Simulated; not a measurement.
# Cu: one candidate structure

Where does Cu go from the start given, trigonal selenium type (P3_121, No. 152)?

Computed with an electronic-structure code (DFT PBE, scalar-relativistic, plane waves, PAW, unless a step's input says otherwise).

## (1) Starting point

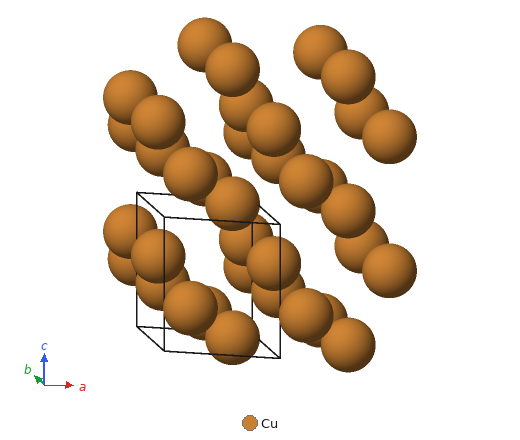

Start, viewed slightly off an axis; copper orange. 2×2×2 cells are drawn. Atoms on the faces are drawn again on the opposite ones.

Coordinates:

```
CELL_PARAMETERS angstrom
3.29116 0.00000 0.00000
-1.64558 2.85023 0.00000
0.00000 0.00000 3.73394
ATOMIC_POSITIONS crystal
Cu 0.22540 0.00000 0.33333
Cu 0.00000 0.22540 0.66667
Cu 0.77460 0.77460 0.00000
```

## (2) Quick check of gap, pressure and forces

Input file input.yaml:

```yaml
crystal:
  lattice:
    - [3.2911649418, 0.0, 0.0]
    - [-1.6455824709, 2.8502324477, 0.0]
    - [0.0, 0.0, 3.7339367978]
  atoms:
    - { symbol: Cu, position: [0.2254, 0.0, 0.3333333333] }
    - { symbol: Cu, position: [0.0, 0.2254, 0.6666666667] }
    - { symbol: Cu, position: [0.7746, 0.7746, 0.0] }
basis:
  ecutwfc: 420
kpoints:
  mp_grid: { grid: [6, 6, 6] }
hamiltonian:
  xc: pbe
scf:
  occupations: { method: gaussian, width: 0.1 }
  lower_state_search: "off"
output:
  forces: true
  stress: true
  eigenvalues: true
```

Standard output, cut to the lines that bear on the results:

```text
Warning: RAYON_NUM_THREADS=1 ignored (pool sized by the plan → 1); use --threads N
[...]
Pseudopotentials: kind: paw
Pseudopotential: Cu, paw, valence charge 19, recommended cutoff 420 eV (normal), Cu.paw
Functional definition: PBE
[...]
Crystal: 3 atoms, lattice volume = 35.027 Å³
Basis set: ecut = 420 eV, 709 PW (Γ), exchange–correlation on 48×48×50 points (8 copies of the dense FFT grid, shifted against one another)
Bands: 35, of which v1, the nominal top of the filled ones, is band 29 counted from 1 (28 counted from 0)
Symmetry: 6 space group operations
Space group: P3121 (ITA 152), of the structure as read, at distance tolerance 3.3e-5 Å
k-points: 34 of 216 (time reversal used)
[...]
SCF iter   7: F=-19867.413710 eV  HF=-19867.413710 eV  |F-HF|=1.41e-8  |Δ(HF+E_count)|=   8.05e-8  Δρ=2.18e-5  dr2=7.91e-8  ethr=1.75e-10  ⟨swp⟩=9.0  Hψ=6138  notcnv=0
[...]
SCF converged after 7 iterations
Free energy (F): -19867.413710 eV
[...]
E sigma→0 (E₀):  -19867.407700 eV
Entropy (-TS):   -0.012021 eV (-4.007 meV/atom)
Fermi energy:    16.995864 eV
[...]
--- Forces (eV/Å), atoms counted from 1 ---
  atom   1  Cu    15.10610533     0.00000000     0.00000000
  atom   2  Cu    -7.55305267    13.08227097    -0.00000000
  atom   3  Cu    -7.55305267   -13.08227097    -0.00000000
[...]
--- Stress (GPa, compression-positive) ---
       71.648948      -0.000000       0.000000
        0.000000      71.648948       0.000000
        0.000000       0.000000     139.376687
  P = ⅓ Tr σ = 94.2249 GPa (942.249 kbar)
--- Band table (eV; the first three rows and the last of 34) ---
[...]
```

It took 2.1 s on 1 thread of an x86-64 CPU, shared host; peak memory 0.34 GiB.

The probe gives pressure 94.2 GPa, largest force 15.11 eV/Å, gap on this mesh none (metal). With stress or forces this large, a rough relaxation on a coarse mesh goes ahead of the careful one.

(Continued in part 2 of 3.)
